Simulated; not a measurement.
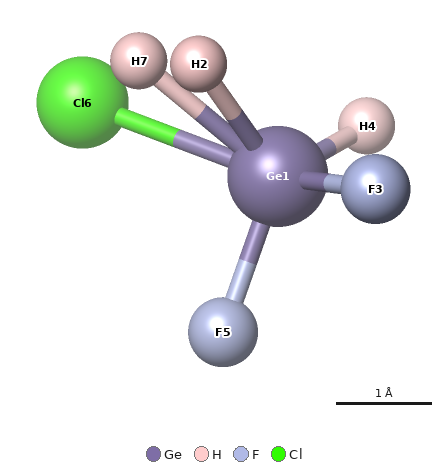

Fig. 1: The starting structure (ball-and-stick view, seen at a tilt; atoms are numbered from 1 in the order of the input). Sticks mark near contacts. Bond lengths as drawn: Cl–Ge 2.50 Å, F–Ge 1.74 to 1.76 Å and Ge–H 1.53 to 1.93 Å.

## Molecular dynamics, with input and output: GeH3ClF2 (part 1 of 5)

System: GeH3ClF2.
Method: RKS PBE/def2-SVP.

It belongs to a series of runs on one base structure; here: dynamics from the highest image of the converged band. Figures and captions count atoms from 1; the log counts them from 0 in places.

## The input
```yaml
crystal:
  periodic: [false, false, false]
  atoms:
    - { symbol: Ge, position_ang: [-0.334176, -0.036865, -0.062924] }
    - { symbol: H, position_ang: [0.22783, 0.189979, 1.622527] }
    - { symbol: F, position_ang: [1.398555, -0.239343, -0.321845] }
    - { symbol: H, position_ang: [-0.698928, 1.208514, -0.882402] }
    - { symbol: F, position_ang: [-0.848199, -1.617572, -0.57163] }
    - { symbol: Cl, position_ang: [-2.343672, 0.169741, 1.402155] }
    - { symbol: H, position_ang: [-0.710211, 0.219446, 1.816119] }
basis:
  gaussian: { orbitals: def2-SVP }
hamiltonian:
  xc: pbe
md:
  timestep: 0.5
  n_steps: 200
  ensemble: nve
  temperature: 300.0
  initial_velocities: maxwell_boltzmann
  seed: 11884
```

Command:
```bash
dft run input.yaml --threads 2 --pin off --max-ram 3072MiB --backend cpu --events-out ev --progress --plain --runs-dir out
```

## Output
```
Engine: dft, x86_64-unknown-linux-gnu
Functional definition: PBE
  parameter kappa = 0.804
  parameter beta = 0.06672455060314922
  exchange = pbe_x(kappa = kappa, mu = beta*pi^2/3)
  correlation = pbe_c(beta = beta)
1016 factors; their error is unknown
mean field evaluation 1: about -74485.6940 eV, gradient 5.1e1 eV
mean field evaluation 2: about -74462.1873 eV, gradient 1.3e2 eV
mean field evaluation 4: about -74489.4870 eV, gradient 7.3e0 eV
mean field evaluation 8: about -74489.5894 eV, gradient 6.4e-2 eV
mean field evaluation 16: about -74489.5215 eV, gradient 4.6e-5 eV
mean field -74489.52145883 eV, -2737.4394228008 hartree, gradient 4.6e-5 eV, S^2 0.000000; 0 other end points of the search recorded, 0 dependent functions left out
the calculation of the forces begins
reference -74489.52148702 eV, -2737.4394238369 hartree; 35, 35 occupied and 58, 58 virtual orbitals, 1016 factors
md step     0: t =     0.00 fs  T =   300.0 K  F+E_penalty+E_count = -74489.52145883 eV  E_kin = 0.193890 eV  conserved = -74489.32756883 eV  (26 SCF iters)
these checks for a lower state are left out or cut short: starts, cluster_reference, orbital_swaps, neighbouring_geometries, increment
1016 factors; their error is unknown
mean field -74489.52067819 eV, -2737.4393941128 hartree, gradient 1.4e-5 eV, S^2 0.000000; 0 other end points of the search recorded, 0 dependent functions left out
the calculation of the forces begins
reference -74489.52070638 eV, -2737.4393951488 hartree; 35, 35 occupied and 58, 58 virtual orbitals, 1016 factors
md step     1: t =     0.50 fs  T =   298.8 K  F+E_penalty+E_count = -74489.52067819 eV  E_kin = 0.193117 eV  conserved = -74489.32756154 eV  (31 SCF iters)
[... from here on the SCF iterations and repeated set-up lines of each step are left out, up to the last step ...]
md step     2: t =     1.00 fs  T =   295.7 K  F+E_penalty+E_count = -74489.51863787 eV  E_kin = 0.191088 eV  conserved = -74489.32754977 eV  (31 SCF iters)
md step     3: t =     1.50 fs  T =   290.9 K  F+E_penalty+E_count = -74489.51551284 eV  E_kin = 0.187978 eV  conserved = -74489.32753531 eV  (31 SCF iters)
md step     4: t =     2.00 fs  T =   284.7 K  F+E_penalty+E_count = -74489.51152303 eV  E_kin = 0.184003 eV  conserved = -74489.32752005 eV  (31 SCF iters)
md step     5: t =     2.50 fs  T =   277.6 K  F+E_penalty+E_count = -74489.50690455 eV  E_kin = 0.179399 eV  conserved = -74489.32750557 eV  (31 SCF iters)
md step     6: t =     3.00 fs  T =   269.8 K  F+E_penalty+E_count = -74489.50188534 eV  E_kin = 0.174392 eV  conserved = -74489.32749301 eV  (31 SCF iters)
md step     7: t =     3.50 fs  T =   261.8 K  F+E_penalty+E_count = -74489.49666633 eV  E_kin = 0.169183 eV  conserved = -74489.32748305 eV  (31 SCF iters)
md step     8: t =     4.00 fs  T =   253.6 K  F+E_penalty+E_count = -74489.49140830 eV  E_kin = 0.163932 eV  conserved = -74489.32747591 eV  (31 SCF iters)
md step     9: t =     4.50 fs  T =   245.6 K  F+E_penalty+E_count = -74489.48622487 eV  E_kin = 0.158753 eV  conserved = -74489.32747194 eV  (31 SCF iters)
md step    10: t =     5.00 fs  T =   237.8 K  F+E_penalty+E_count = -74489.48117910 eV  E_kin = 0.153708 eV  conserved = -74489.32747096 eV  (31 SCF iters)
md step    11: t =     5.50 fs  T =   230.3 K  F+E_penalty+E_count = -74489.47628573 eV  E_kin = 0.148813 eV  conserved = -74489.32747271 eV  (31 SCF iters)
md step    12: t =     6.00 fs  T =   222.9 K  F+E_penalty+E_count = -74489.47151691 eV  E_kin = 0.144040 eV  conserved = -74489.32747656 eV  (31 SCF iters)
md step    13: t =     6.50 fs  T =   215.6 K  F+E_penalty+E_count = -74489.46681215 eV  E_kin = 0.139331 eV  conserved = -74489.32748164 eV  (31 SCF iters)
md step    14: t =     7.00 fs  T =   208.3 K  F+E_penalty+E_count = -74489.46209181 eV  E_kin = 0.134605 eV  conserved = -74489.32748698 eV  (31 SCF iters)
md step    15: t =     7.50 fs  T =   200.8 K  F+E_penalty+E_count = -74489.45727306 eV  E_kin = 0.129782 eV  conserved = -74489.32749146 eV  (31 SCF iters)
md step    16: t =     8.00 fs  T =   193.1 K  F+E_penalty+E_count = -74489.45228802 eV  E_kin = 0.124794 eV  conserved = -74489.32749393 eV  (27 SCF iters)
md step    17: t =     8.50 fs  T =   185.1 K  F+E_penalty+E_count = -74489.44710188 eV  E_kin = 0.119609 eV  conserved = -74489.32749336 eV  (31 SCF iters)
md step    18: t =     9.00 fs  T =   176.8 K  F+E_penalty+E_count = -74489.44172897 eV  E_kin = 0.114240 eV  conserved = -74489.32748903 eV  (31 SCF iters)
md step    19: t =     9.50 fs  T =   168.3 K  F+E_penalty+E_count = -74489.43624380 eV  E_kin = 0.108763 eV  conserved = -74489.32748071 eV  (31 SCF iters)
md step    20: t =    10.00 fs  T =   159.9 K  F+E_penalty+E_count = -74489.43078404 eV  E_kin = 0.103315 eV  conserved = -74489.32746882 eV  (31 SCF iters)
md step    21: t =    10.50 fs  T =   151.8 K  F+E_penalty+E_count = -74489.42554278 eV  E_kin = 0.098088 eV  conserved = -74489.32745456 eV  (31 SCF iters)
md step    22: t =    11.00 fs  T =   144.4 K  F+E_penalty+E_count = -74489.42074846 eV  E_kin = 0.093309 eV  conserved = -74489.32743915 eV  (24 SCF iters)
md step    23: t =    11.50 fs  T =   138.0 K  F+E_penalty+E_count = -74489.41663792 eV  E_kin = 0.089212 eV  conserved = -74489.32742615 eV  (24 SCF iters)
md step    24: t =    12.00 fs  T =   133.1 K  F+E_penalty+E_count = -74489.41341699 eV  E_kin = 0.086000 eV  conserved = -74489.32741709 eV  (23 SCF iters)
md step    25: t =    12.50 fs  T =   129.7 K  F+E_penalty+E_count = -74489.41122885 eV  E_kin = 0.083815 eV  conserved = -74489.32741356 eV  (23 SCF iters)
md step    26: t =    13.00 fs  T =   128.0 K  F+E_penalty+E_count = -74489.41012829 eV  E_kin = 0.082712 eV  conserved = -74489.32741634 eV  (23 SCF iters)
md step    27: t =    13.50 fs  T =   127.9 K  F+E_penalty+E_count = -74489.41007132 eV  E_kin = 0.082646 eV  conserved = -74489.32742485 eV  (23 SCF iters)
md step    28: t =    14.00 fs  T =   129.2 K  F+E_penalty+E_count = -74489.41092356 eV  E_kin = 0.083486 eV  conserved = -74489.32743753 eV  (23 SCF iters)
md step    29: t =    14.50 fs  T =   131.6 K  F+E_penalty+E_count = -74489.41248475 eV  E_kin = 0.085033 eV  conserved = -74489.32745211 eV  (24 SCF iters)
md step    30: t =    15.00 fs  T =   134.7 K  F+E_penalty+E_count = -74489.41452406 eV  E_kin = 0.087058 eV  conserved = -74489.32746613 eV  (24 SCF iters)
md step    31: t =    15.50 fs  T =   138.2 K  F+E_penalty+E_count = -74489.41681871 eV  E_kin = 0.089341 eV  conserved = -74489.32747742 eV  (24 SCF iters)
md step    32: t =    16.00 fs  T =   141.9 K  F+E_penalty+E_count = -74489.41918837 eV  E_kin = 0.091704 eV  conserved = -74489.32748421 eV  (31 SCF iters)
md step    33: t =    16.50 fs  T =   145.5 K  F+E_penalty+E_count = -74489.42152126 eV  E_kin = 0.094035 eV  conserved = -74489.32748603 eV  (31 SCF iters)
md step    34: t =    17.00 fs  T =   149.0 K  F+E_penalty+E_count = -74489.42378688 eV  E_kin = 0.096304 eV  conserved = -74489.32748257 eV  (31 SCF iters)
md step    35: t =    17.50 fs  T =   152.5 K  F+E_penalty+E_count = -74489.42603916 eV  E_kin = 0.098565 eV  conserved = -74489.32747428 eV  (31 SCF iters)
md step    36: t =    18.00 fs  T =   156.2 K  F+E_penalty+E_count = -74489.42840950 eV  E_kin = 0.100947 eV  conserved = -74489.32746265 eV  (27 SCF iters)
md step    37: t =    18.50 fs  T =   160.4 K  F+E_penalty+E_count = -74489.43108989 eV  E_kin = 0.103642 eV  conserved = -74489.32744782 eV  (30 SCF iters)
md step    38: t =    19.00 fs  T =   165.4 K  F+E_penalty+E_count = -74489.43431619 eV  E_kin = 0.106884 eV  conserved = -74489.32743180 eV  (30 SCF iters)
md step    39: t =    19.50 fs  T =   171.6 K  F+E_penalty+E_count = -74489.43834199 eV  E_kin = 0.110926 eV  conserved = -74489.32741610 eV  (30 SCF iters)
md step    40: t =    20.00 fs  T =   179.5 K  F+E_penalty+E_count = -74489.44341306 eV  E_kin = 0.116010 eV  conserved = -74489.32740310 eV  (30 SCF iters)
md step    41: t =    20.50 fs  T =   189.3 K  F+E_penalty+E_count = -74489.44973572 eV  E_kin = 0.122341 eV  conserved = -74489.32739487 eV  (30 SCF iters)
md step    42: t =    21.00 fs  T =   201.2 K  F+E_penalty+E_count = -74489.45744383 eV  E_kin = 0.130050 eV  conserved = -74489.32739409 eV  (30 SCF iters)
md step    43: t =    21.50 fs  T =   215.3 K  F+E_penalty+E_count = -74489.46656136 eV  E_kin = 0.139158 eV  conserved = -74489.32740339 eV  (30 SCF iters)
md step    44: t =    22.00 fs  T =   231.4 K  F+E_penalty+E_count = -74489.47696623 eV  E_kin = 0.149541 eV  conserved = -74489.32742525 eV  (30 SCF iters)
md step    45: t =    22.50 fs  T =   249.0 K  F+E_penalty+E_count = -74489.48836282 eV  E_kin = 0.160902 eV  conserved = -74489.32746036 eV  (30 SCF iters)
md step    46: t =    23.00 fs  T =   267.3 K  F+E_penalty+E_count = -74489.50028325 eV  E_kin = 0.172777 eV  conserved = -74489.32750598 eV  (29 SCF iters)
md step    47: t =    23.50 fs  T =   285.6 K  F+E_penalty+E_count = -74489.51214489 eV  E_kin = 0.184591 eV  conserved = -74489.32755348 eV  (29 SCF iters)
md step    48: t =    24.00 fs  T =   303.0 K  F+E_penalty+E_count = -74489.52339690 eV  E_kin = 0.195811 eV  conserved = -74489.32758634 eV  (29 SCF iters)
md step    49: t =    24.50 fs  T =   319.0 K  F+E_penalty+E_count = -74489.53377184 eV  E_kin = 0.206188 eV  conserved = -74489.32758391 eV  (29 SCF iters)
md step    50: t =    25.00 fs  T =   334.3 K  F+E_penalty+E_count = -74489.54358953 eV  E_kin = 0.216060 eV  conserved = -74489.32752967 eV  (29 SCF iters)
md step    51: t =    25.50 fs  T =   350.5 K  F+E_penalty+E_count = -74489.55396413 eV  E_kin = 0.226536 eV  conserved = -74489.32742820 eV  (29 SCF iters)
md step    52: t =    26.00 fs  T =   370.4 K  F+E_penalty+E_count = -74489.56667701 eV  E_kin = 0.239360 eV  conserved = -74489.32731712 eV  (29 SCF iters)
md step    53: t =    26.50 fs  T =   396.6 K  F+E_penalty+E_count = -74489.58356397 eV  E_kin = 0.256307 eV  conserved = -74489.32725724 eV  (29 SCF iters)
md step    54: t =    27.00 fs  T =   430.6 K  F+E_penalty+E_count = -74489.60559059 eV  E_kin = 0.278294 eV  conserved = -74489.32729615 eV  (29 SCF iters)
md step    55: t =    27.50 fs  T =   471.5 K  F+E_penalty+E_count = -74489.63216253 eV  E_kin = 0.304734 eV  conserved = -74489.32742892 eV  (27 SCF iters)
md step    56: t =    28.00 fs  T =   516.2 K  F+E_penalty+E_count = -74489.66122453 eV  E_kin = 0.333629 eV  conserved = -74489.32759546 eV  (29 SCF iters)
md step    57: t =    28.50 fs  T =   560.8 K  F+E_penalty+E_count = -74489.69017882 eV  E_kin = 0.362459 eV  conserved = -74489.32771949 eV  (29 SCF iters)
md step    58: t =    29.00 fs  T =   602.4 K  F+E_penalty+E_count = -74489.71705778 eV  E_kin = 0.389306 eV  conserved = -74489.32775223 eV  (29 SCF iters)
md step    59: t =    29.50 fs  T =   639.9 K  F+E_penalty+E_count = -74489.74128247 eV  E_kin = 0.413589 eV  conserved = -74489.32769361 eV  (29 SCF iters)
md step    60: t =    30.00 fs  T =   674.8 K  F+E_penalty+E_count = -74489.76370032 eV  E_kin = 0.436120 eV  conserved = -74489.32758020 eV  (29 SCF iters)
md step    61: t =    30.50 fs  T =   709.5 K  F+E_penalty+E_count = -74489.78604157 eV  E_kin = 0.458578 eV  conserved = -74489.32746362 eV  (29 SCF iters)
md step    62: t =    31.00 fs  T =   746.9 K  F+E_penalty+E_count = -74489.81011258 eV  E_kin = 0.482718 eV  conserved = -74489.32739421 eV  (29 SCF iters)
md step    63: t =    31.50 fs  T =   788.5 K  F+E_penalty+E_count = -74489.83700561 eV  E_kin = 0.509597 eV  conserved = -74489.32740840 eV  (29 SCF iters)
md step    64: t =    32.00 fs  T =   834.0 K  F+E_penalty+E_count = -74489.86652719 eV  E_kin = 0.539007 eV  conserved = -74489.32751990 eV  (29 SCF iters)
md step    65: t =    32.50 fs  T =   880.9 K  F+E_penalty+E_count = -74489.89700947 eV  E_kin = 0.569303 eV  conserved = -74489.32770688 eV  (29 SCF iters)
md step    66: t =    33.00 fs  T =   924.9 K  F+E_penalty+E_count = -74489.92569201 eV  E_kin = 0.597789 eV  conserved = -74489.32790254 eV  (29 SCF iters)
md step    67: t =    33.50 fs  T =   962.1 K  F+E_penalty+E_count = -74489.94979537 eV  E_kin = 0.621792 eV  conserved = -74489.32800351 eV  (29 SCF iters)
md step    68: t =    34.00 fs  T =   990.5 K  F+E_penalty+E_count = -74489.96809363 eV  E_kin = 0.640173 eV  conserved = -74489.32792014 eV  (29 SCF iters)
md step    69: t =    34.50 fs  T =  1012.7 K  F+E_penalty+E_count = -74489.98217050 eV  E_kin = 0.654506 eV  conserved = -74489.32766452 eV  (29 SCF iters)
md step    70: t =    35.00 fs  T =  1034.6 K  F+E_penalty+E_count = -74489.99608662 eV  E_kin = 0.668691 eV  conserved = -74489.32739606 eV  (29 SCF iters)
md step    71: t =    35.50 fs  T =  1062.3 K  F+E_penalty+E_count = -74490.01391524 eV  E_kin = 0.686590 eV  conserved = -74489.32732557 eV  (29 SCF iters)
md step    72: t =    36.00 fs  T =  1097.2 K  F+E_penalty+E_count = -74490.03666349 eV  E_kin = 0.709146 eV  conserved = -74489.32751719 eV  (29 SCF iters)
md step    73: t =    36.50 fs  T =  1135.0 K  F+E_penalty+E_count = -74490.06137138 eV  E_kin = 0.733552 eV  conserved = -74489.32781891 eV  (29 SCF iters)
md step    74: t =    37.00 fs  T =  1168.7 K  F+E_penalty+E_count = -74490.08335328 eV  E_kin = 0.755344 eV  conserved = -74489.32800961 eV  (27 SCF iters)
md step    75: t =    37.50 fs  T =  1193.7 K  F+E_penalty+E_count = -74490.09949905 eV  E_kin = 0.771515 eV  conserved = -74489.32798371 eV  (30 SCF iters)
md step    76: t =    38.00 fs  T =  1210.3 K  F+E_penalty+E_count = -74490.10997791 eV  E_kin = 0.782192 eV  conserved = -74489.32778569 eV  (30 SCF iters)
md step    77: t =    38.50 fs  T =  1222.6 K  F+E_penalty+E_count = -74490.11767665 eV  E_kin = 0.790141 eV  conserved = -74489.32753516 eV  (29 SCF iters)
md step    78: t =    39.00 fs  T =  1236.3 K  F+E_penalty+E_count = -74490.12639448 eV  E_kin = 0.799048 eV  conserved = -74489.32734695 eV  (28 SCF iters)
md step    79: t =    39.50 fs  T =  1256.0 K  F+E_penalty+E_count = -74490.13902057 eV  E_kin = 0.811727 eV  conserved = -74489.32729336 eV  (28 SCF iters)
md step    80: t =    40.00 fs  T =  1282.6 K  F+E_penalty+E_count = -74490.15635693 eV  E_kin = 0.828963 eV  conserved = -74489.32739372 eV  (28 SCF iters)
md step    81: t =    40.50 fs  T =  1313.9 K  F+E_penalty+E_count = -74490.17680454 eV  E_kin = 0.849193 eV  conserved = -74489.32761114 eV  (28 SCF iters)
md step    82: t =    41.00 fs  T =  1344.8 K  F+E_penalty+E_count = -74490.19698552 eV  E_kin = 0.869136 eV  conserved = -74489.32784925 eV  (28 SCF iters)
md step    83: t =    41.50 fs  T =  1369.8 K  F+E_penalty+E_count = -74490.21330270 eV  E_kin = 0.885333 eV  conserved = -74489.32796995 eV  (28 SCF iters)
md step    84: t =    42.00 fs  T =  1386.7 K  F+E_penalty+E_count = -74490.22407658 eV  E_kin = 0.896215 eV  conserved = -74489.32786142 eV  (28 SCF iters)
md step    85: t =    42.50 fs  T =  1398.1 K  F+E_penalty+E_count = -74490.23114931 eV  E_kin = 0.903601 eV  conserved = -74489.32754877 eV  (28 SCF iters)
md step    86: t =    43.00 fs  T =  1411.3 K  F+E_penalty+E_count = -74490.23934370 eV  E_kin = 0.912100 eV  conserved = -74489.32724390 eV  (28 SCF iters)
md step    87: t =    43.50 fs  T =  1432.8 K  F+E_penalty+E_count = -74490.25324255 eV  E_kin = 0.926045 eV  conserved = -74489.32719760 eV  (27 SCF iters)
md step    88: t =    44.00 fs  T =  1463.8 K  F+E_penalty+E_count = -74490.27351960 eV  E_kin = 0.946065 eV  conserved = -74489.32745429 eV  (29 SCF iters)
md step    89: t =    44.50 fs  T =  1498.5 K  F+E_penalty+E_count = -74490.29630904 eV  E_kin = 0.968507 eV  conserved = -74489.32780168 eV  (29 SCF iters)
md step    90: t =    45.00 fs  T =  1529.2 K  F+E_penalty+E_count = -74490.31629903 eV  E_kin = 0.988311 eV  conserved = -74489.32798803 eV  (29 SCF iters)
md step    91: t =    45.50 fs  T =  1551.3 K  F+E_penalty+E_count = -74490.33051377 eV  E_kin = 1.002589 eV  conserved = -74489.32792430 eV  (29 SCF iters)
md step    92: t =    46.00 fs  T =  1566.0 K  F+E_penalty+E_count = -74490.33977724 eV  E_kin = 1.012084 eV  conserved = -74489.32769303 eV  (29 SCF iters)
md step    93: t =    46.50 fs  T =  1578.4 K  F+E_penalty+E_count = -74490.34757767 eV  E_kin = 1.020138 eV  conserved = -74489.32743964 eV  (27 SCF iters)
md step    94: t =    47.00 fs  T =  1594.6 K  F+E_penalty+E_count = -74490.35784491 eV  E_kin = 1.030561 eV  conserved = -74489.32728434 eV  (28 SCF iters)
md step    95: t =    47.50 fs  T =  1618.0 K  F+E_penalty+E_count = -74490.37302154 eV  E_kin = 1.045733 eV  conserved = -74489.32728900 eV  (28 SCF iters)
md step    96: t =    48.00 fs  T =  1648.7 K  F+E_penalty+E_count = -74490.39303671 eV  E_kin = 1.065584 eV  conserved = -74489.32745241 eV  (29 SCF iters)
md step    97: t =    48.50 fs  T =  1682.8 K  F+E_penalty+E_count = -74490.41531829 eV  E_kin = 1.087607 eV  conserved = -74489.32771155 eV  (29 SCF iters)
md step    98: t =    49.00 fs  T =  1714.2 K  F+E_penalty+E_count = -74490.43584370 eV  E_kin = 1.107901 eV  conserved = -74489.32794288 eV  (30 SCF iters)
md step    99: t =    49.50 fs  T =  1737.8 K  F+E_penalty+E_count = -74490.45110747 eV  E_kin = 1.123108 eV  conserved = -74489.32799954 eV  (30 SCF iters)
md step   100: t =    50.00 fs  T =  1752.4 K  F+E_penalty+E_count = -74490.46035303 eV  E_kin = 1.132549 eV  conserved = -74489.32780430 eV  (30 SCF iters)
md step   101: t =    50.50 fs  T =  1762.6 K  F+E_penalty+E_count = -74490.46662392 eV  E_kin = 1.139165 eV  conserved = -74489.32745886 eV  (30 SCF iters)
md step   102: t =    51.00 fs  T =  1776.1 K  F+E_penalty+E_count = -74490.47512334 eV  E_kin = 1.147898 eV  conserved = -74489.32722502 eV  (29 SCF iters)
md step   103: t =    51.50 fs  T =  1797.9 K  F+E_penalty+E_count = -74490.48932043 eV  E_kin = 1.162014 eV  conserved = -74489.32730675 eV  (30 SCF iters)
md step   104: t =    52.00 fs  T =  1826.4 K  F+E_penalty+E_count = -74490.50800821 eV  E_kin = 1.180371 eV  conserved = -74489.32763676 eV  (29 SCF iters)
md step   105: t =    52.50 fs  T =  1854.1 K  F+E_penalty+E_count = -74490.52627470 eV  E_kin = 1.198325 eV  conserved = -74489.32794942 eV  (30 SCF iters)
md step   106: t =    53.00 fs  T =  1874.3 K  F+E_penalty+E_count = -74490.53938650 eV  E_kin = 1.211350 eV  conserved = -74489.32803696 eV  (29 SCF iters)
md step   107: t =    53.50 fs  T =  1884.7 K  F+E_penalty+E_count = -74490.54593946 eV  E_kin = 1.218052 eV  conserved = -74489.32788786 eV  (29 SCF iters)
md step   108: t =    54.00 fs  T =  1888.5 K  F+E_penalty+E_count = -74490.54817374 eV  E_kin = 1.220548 eV  conserved = -74489.32762561 eV  (30 SCF iters)
md step   109: t =    54.50 fs  T =  1892.0 K  F+E_penalty+E_count = -74490.55016258 eV  E_kin = 1.222768 eV  conserved = -74489.32739430 eV  (30 SCF iters)
md step   110: t =    55.00 fs  T =  1900.4 K  F+E_penalty+E_count = -74490.55555173 eV  E_kin = 1.228258 eV  conserved = -74489.32729414 eV  (29 SCF iters)
md step   111: t =    55.50 fs  T =  1916.4 K  F+E_penalty+E_count = -74490.56593929 eV  E_kin = 1.238578 eV  conserved = -74489.32736119 eV  (30 SCF iters)
md step   112: t =    56.00 fs  T =  1938.3 K  F+E_penalty+E_count = -74490.58026530 eV  E_kin = 1.252696 eV  conserved = -74489.32756906 eV  (28 SCF iters)
md step   113: t =    56.50 fs  T =  1961.0 K  F+E_penalty+E_count = -74490.59524881 eV  E_kin = 1.267420 eV  conserved = -74489.32782853 eV  (27 SCF iters)
md step   114: t =    57.00 fs  T =  1978.7 K  F+E_penalty+E_count = -74490.60684396 eV  E_kin = 1.278844 eV  conserved = -74489.32800016 eV  (28 SCF iters)
```

Time and hardware: the PBE/def2-SVP dynamics run behind this (7 atoms in its input) took 3.4 min on 2 threads of Intel Xeon Platinum 8488C (Sapphire Rapids), with a peak memory of 0.15 GiB. The host was shared with other jobs. The program was a development build.
